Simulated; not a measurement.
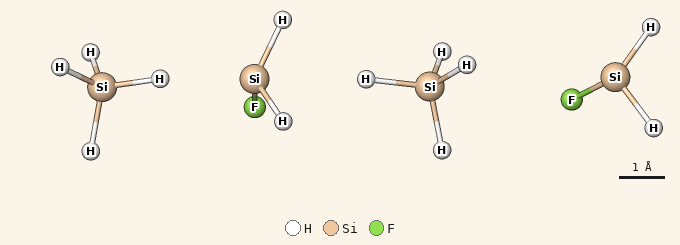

Two geometries of Si₂H₆F (multiplicity 2) (started from a transition state, displaced along its imaginary mode), drawn at one scale. One is the start of a relaxation, the other its converged end. A ball-and-stick model, seen at a tilt.

Method: UKS PBE0-D4/def2-TZVP. Set-up: force threshold 0.005 eV/Å; at most 200 steps.

**Which geometry has the lower energy?**

The right one is the relaxed one. After 19 accepted moves (20 points after the start) the energy has fallen by 8.73 kcal/mol. Largest force component: 3 eV/Å at the start, 0.0013 eV/Å at the end. The line search rejected the trial step at point 8 of the run, counted from 0. The largest move after the best rigid fit is that of an H atom, 1.08 Å. By element the largest moves are H 1.08 Å, F 0.69 Å, Si 0.49 Å. Some distances before and after: H–Si 2.127 → 3.412 Å, H–Si 1.396 → 1.486 Å, H–Si 1.496 → 1.483 Å, F–Si 1.595 → 1.606 Å. Among the angles between lasting bonds that change: H–Si–H 115.2° → 111.5°. Cost: 49 s on 4 threads of Arm Neoverse V1, on a shared host.
